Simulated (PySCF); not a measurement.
# C5H10O2 (4-methyl-1,3-dioxane): levels of theory compared

Wanted: a comparison of 3 runs (M06-2X/6-31G*, PBE0/6-31G*, TPSS/6-31G*) of C5H10O2 (4-methyl-1,3-dioxane). The job is set up through a Python script.

The results are computed with PySCF 2.14.0.

### 1 The molecule

C5H10O2: 17 atoms, total charge 0, spin state singlet. SMILES: `CC1CCOCO1`. The shape is that of a PBE0-D4/def2-TZVP optimisation. This is a higher conformer, about 13 kJ/mol above the lowest found by a separate search.

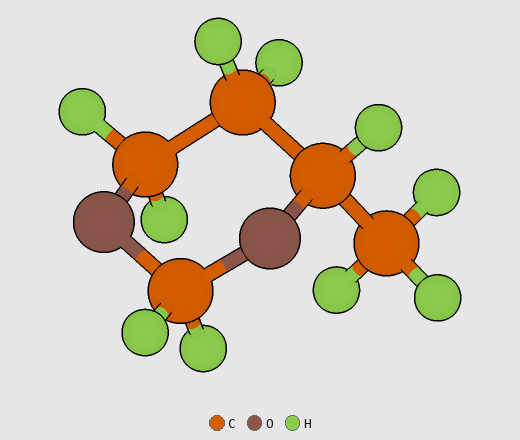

Viewed from a chosen angle; carbon orange, oxygen brown, hydrogen green.

### 2 The energy at M06-2X/6-31G(d) (spherical functions) (run 1)

Contents of job.py:

```python
# 4-methyl-1,3-dioxane
from pyscf import gto, dft

mol = gto.Mole()
mol.atom = '''
C      0.398279    -3.085677    -1.368559
C      1.675960    -0.561627    -0.874811
C      0.133604     1.714322    -1.751115
C     -1.971438     2.275816     0.112836
O     -0.973530     2.510142     2.578834
C      0.279736     0.296347     3.269188
O      2.337969    -0.250389     1.719216
H      1.530470    -4.615316    -0.573418
H     -1.496039    -3.198702    -0.559983
H      0.226654    -3.395101    -3.402792
H      3.492781    -0.560247    -1.857487
H      1.375097     3.361993    -1.853330
H     -0.638368     1.378858    -3.638913
H     -3.414792     0.777622     0.086474
H     -2.908118     4.059170    -0.325600
H     -1.076142    -1.289001     3.273327
H      1.027841     0.581752     5.166152
'''
mol.basis = '6-31g*'
mol.max_memory = 1860
mol.charge = 0
mol.verbose = 3
mol.unit = 'bohr'
mol.build()

mf = dft.RKS(mol, xc='m06-2x')
mf.grids.level = 5
mf.conv_tol = 1e-10
mf.kernel()
if not mf.converged:
    mf = mf.newton().run(mf.mo_coeff, mf.mo_occ)

e_tot = mf.e_tot
print('Final energy', e_tot)
```

Started as:

```console
OMP_NUM_THREADS=1 python job.py
```

The program printed:

```text
converged SCF energy = -346.823599676993
Final energy -346.82359967699296
```

It took 86 s on 1 thread of Intel Xeon at 2.70GHz, shared host; peak memory 0.73 GiB.

### 3 The energy at PBE0/6-31G(d) (spherical functions) (run 2)

Contents of calc.py:

```python
from pyscf import gto, dft

mol = gto.M(
    atom=[
    ('C', (0.210760, -1.632870, -0.724210)),
    ('C', (0.886880, -0.297200, -0.462930)),
    ('C', (0.070700, 0.907180, -0.926650)),
    ('C', (-1.043240, 1.204310, 0.059710)),
    ('O', (-0.515170, 1.328310, 1.364660)),
    ('C', (0.148030, 0.156820, 1.729980)),
    ('O', (1.237200, -0.132500, 0.909770)),
    ('H', (0.809890, -2.442320, -0.303440)),
    ('H', (-0.791670, -1.692680, -0.296330)),
    ('H', (0.119940, -1.796610, -1.800680)),
    ('H', (1.848300, -0.296470, -0.982940)),
    ('H', (0.727670, 1.779090, -0.980740)),
    ('H', (-0.337810, 0.729660, -1.925630)),
    ('H', (-1.807030, 0.411500, 0.045760)),
    ('H', (-1.538910, 2.148020, -0.172300)),
    ('H', (-0.569470, -0.682110, 1.732170)),
    ('H', (0.543910, 0.307850, 2.733810)),
],
    max_memory=1860,
    verbose=3,
    basis='6-31g*',
)

ks = dft.RKS(mol, xc='pbe0')
ks.conv_tol = 1e-10
ks.grids.level = 5
ks.kernel()
if not ks.converged:
    ks = ks.newton().run(ks.mo_coeff, ks.mo_occ)

e_final = ks.e_tot
print('Final energy', e_final)
```

Started as:

```console
OMP_NUM_THREADS=1 python calc.py
```

The program printed:

```text
converged SCF energy = -346.581449837449
Final energy -346.58144983744944
```

Wall time 50 s (1 thread of Intel Xeon at 2.70GHz, shared host); peak memory 0.68 GiB.

### 4 The energy at TPSS/6-31G(d) (spherical functions) (run 3)

Contents of calc.py:

```python
from pyscf import gto, dft

system = gto.M(
    atom='''
C        0.210760      -1.632870      -0.724210
C        0.886880      -0.297200      -0.462930
C        0.070700       0.907180      -0.926650
C       -1.043240       1.204310       0.059710
O       -0.515170       1.328310       1.364660
C        0.148030       0.156820       1.729980
O        1.237200      -0.132500       0.909770
H        0.809890      -2.442320      -0.303440
H       -0.791670      -1.692680      -0.296330
H        0.119940      -1.796610      -1.800680
H        1.848300      -0.296470      -0.982940
H        0.727670       1.779090      -0.980740
H       -0.337810       0.729660      -1.925630
H       -1.807030       0.411500       0.045760
H       -1.538910       2.148020      -0.172300
H       -0.569470      -0.682110       1.732170
H        0.543910       0.307850       2.733810
''',
    spin=0,
    basis='6-31g*',
    verbose=4,
    charge=0,
    max_memory=1860,
)

mf = dft.RKS(system, xc='tpss')
mf.conv_tol = 1e-10
mf.grids.level = 5
mf.kernel()
if not mf.converged:
    mf = mf.newton().run(mf.mo_coeff, mf.mo_occ)

e_tot = mf.e_tot
print('E = %.10f Eh' % e_tot)
```

Started as:

```console
OMP_NUM_THREADS=1 python calc.py
```

The program printed:

```text
PySCF version 2.14.0

[... 88 lines left out ...]
converged SCF energy = -347.026619227843
E = -347.0266192278 Eh
```

It took 90 s on 1 thread of Intel Xeon at 2.70GHz, shared host; peak memory 0.73 GiB.

### 5 Overview of the runs

```
run                                level  energy (Eh)  dipole moment (D)  HOMO energy (eV)  LUMO energy (eV)  wall time
  1  M06-2X/6-31G* (spherical functions)  -346.823600               2.12             -8.89              3.28       86 s
  2    PBE0/6-31G* (spherical functions)  -346.581450               2.08             -7.32              2.51       50 s
  3    TPSS/6-31G* (spherical functions)  -347.026619               1.95             -5.74              1.85       90 s
```

### 6 Results

| quantity | value |
| --- | --- |
| run 3: total energy | -347.02662 Eh |
| run 3: dipole moment | 1.95 D |
| run 3: HOMO energy | -5.74 eV |
| run 3: LUMO energy | 1.85 eV |
| run 3: HOMO–LUMO gap | 7.59 eV |

**Reading.** The dipole moment (its size) runs from 1.95 D (TPSS/6-31G*) to 2.12 D (M06-2X/6-31G*). The HOMO–LUMO gap runs from 7.59 eV (TPSS/6-31G*) to 12.17 eV (M06-2X/6-31G*). Totals of different functionals can't be ranked against each other. All runs together took 3.8 min, the longest 90 s.
